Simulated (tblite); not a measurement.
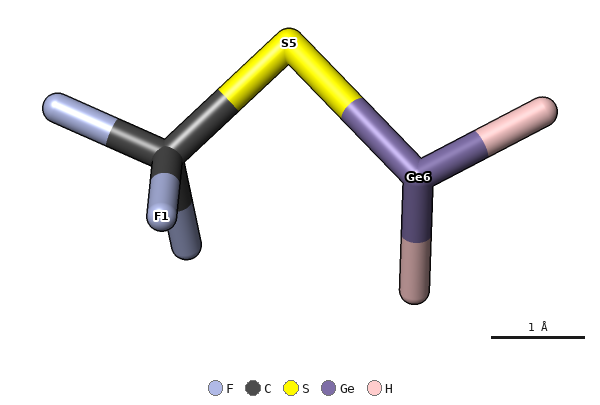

**Figure 1.** The input geometry (stick view, seen at a tilt; atoms are numbered from 1 in the order of the input). Sticks mark near contacts. Bond lengths as drawn: C–F 1.32 to 1.35 Å, C–S 1.80 Å, Ge–H 1.57 Å and Ge–S 2.26 Å.

## Frequency calculation of CH$_{2}$F$_{3}$GeS

System: CH$_{2}$F$_{3}$GeS, multiplicity 2, SMILES FC(F)(F)[S][GeH2].
Method: GFN2-xTB harmonic vibrations, gas phase (tblite 0.8.0).

It belongs to a series of runs on one base structure; here: X = H replaced by SCF3.

Input file
```
{"job": {"kind": "ir", "xc": "GFN2-xTB", "basis": "xTB"}, "charge": 0, "multiplicity": 2}
F     -1.021816     1.014967     1.245635
C     -1.169788     0.302629     0.111699
F     -2.241591     0.768747    -0.509192
F     -1.440839    -0.946164     0.501191
S      0.309792     0.383271    -0.910653
Ge     1.620234     0.104823     0.914192
H      2.907175    -0.379869     0.164430
H      1.045892    -1.238991     1.492968
```

The first line tells a small driver script what to run in tblite; the rest is the geometry in Å.

Command:
```bash
OMP_NUM_THREADS=1 python <driver script> task.json out
```

The program's output
```
mode    cm-1     km/mol
  1      38.7      0.81
  2     123.7      3.81
  3     181.7      1.80
  4     254.6      7.25
  5     301.3      0.32
  6     375.8     17.11
  7     429.1     29.69
  8     477.7     10.60
  9     486.2     14.12
 10     523.4     30.20
 11     562.7     14.90
 12     686.9     32.98
 13     794.8    202.32
 14     985.3    211.69
 15    1024.5    270.88
 16    1099.4    291.42
 17    1489.6    230.25
 18    1659.9    530.20
```

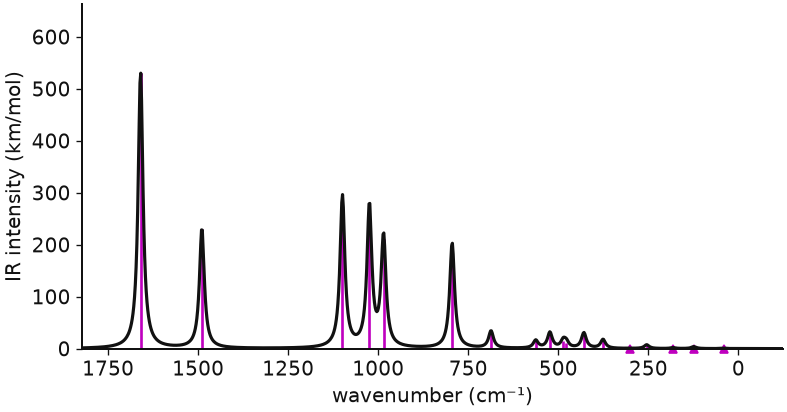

**Figure 2.** Harmonic infrared spectrum, unscaled: sticks (degenerate modes added up, dark ones marked on the axis) with a Lorentzian envelope of 16 cm⁻¹ full width, scaled to the tallest stick. 18 modes from 39 to 1660 cm⁻¹, none imaginary. The strongest line is at 1660 cm⁻¹ (530 km/mol).

Key numbers

- outcome: converged
- total energy: −612.9193 eV
- zero-point energy: 16.4340 kcal/mol
- hardware: 1 CPU thread, shared host
- peak memory: 0.23 GiB

Timing: the GFN2-xTB harmonic vibrations run behind this (8 atoms in its input) took 0.14 s of wall time on one thread of Arm Neoverse V2. The machine was shared with other jobs.
